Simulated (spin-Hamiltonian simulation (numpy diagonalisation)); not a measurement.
# Energy levels of Fe³⁺ in a magnetic field

Levels of a spin Hamiltonian for Fe³⁺ with the field along y. Spin S = 5/2; g = 2.0113; D = 11800 MHz.

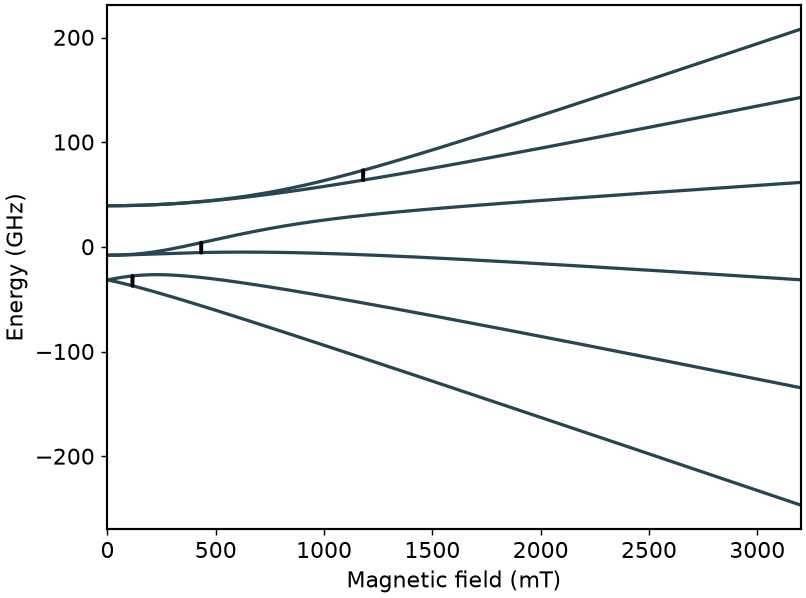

The diagram has 6 levels: 2S + 1 = 6 for the electron spin; the nucleus is left out. At zero field they fall into three groups between 0 and 70800 MHz above the lowest. The splitting is the zero-field splitting of the electron spin. Short strokes mark the allowed transitions at 9.4 GHz: 115.5 mT, 432.7 mT and 1180.4 mT. Levels 2 and 3, counted from below, come closest at 187 mT, where 19700 MHz still part them. Levels 4 and 5, counted from below, come closest at 915 mT, where 31900 MHz still part them.

Values given without a source come from calculations.
